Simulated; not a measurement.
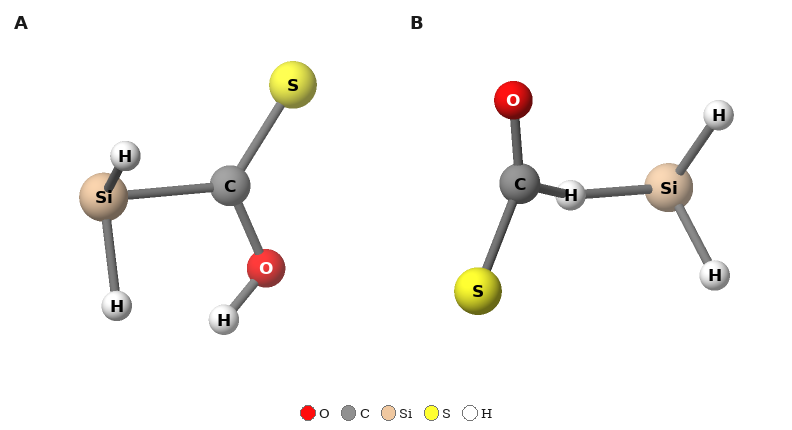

2 stationary structures of one formula. State: charge −1, singlet. Geometries: PBE0-D4/def2-TZVPD. Electronic energies: RHF-CCSD(T) (frozen core)/def2-TZVPPD, without zero-point energy. No frequency run is at hand to confirm each as a minimum. Each is one conformer, not always the lowest.

**Which structure is the most stable?**

A is lowest (C1); B lies 10.6 kcal/mol above it (C1).

Give E(B) − E(A) in kcal/mol at these levels too: r2SCAN-D4/def2-TZVPPD; ωB97M-V/def2-TZVPPD; PBE0-D4/def2-TZVPD; B3LYP-D4/def2-TZVPPD; RHF-CCSD(T) (frozen core)/def2-TZVPPD; PBE0-D4/def2-TZVPPD; PBE-D4/def2-TZVPPD.

```tsv
level	E(B) − E(A) (kcal/mol)
r2SCAN-D4/def2-TZVPPD	+6.5
ωB97M-V/def2-TZVPPD	+11.6
PBE0-D4/def2-TZVPD	+9.1
B3LYP-D4/def2-TZVPPD	+6.3
RHF-CCSD(T) (frozen core)/def2-TZVPPD	+10.6
PBE0-D4/def2-TZVPPD	+9.7
PBE-D4/def2-TZVPPD	+5.1
```

Timing: 14 timed runs behind this (inputs of 7 atoms) took 3.1 s to 1.9 min of wall time each (median 6.8 s), on 2 threads of Arm Neoverse V2. The hosts were shared, and the program was a development build.
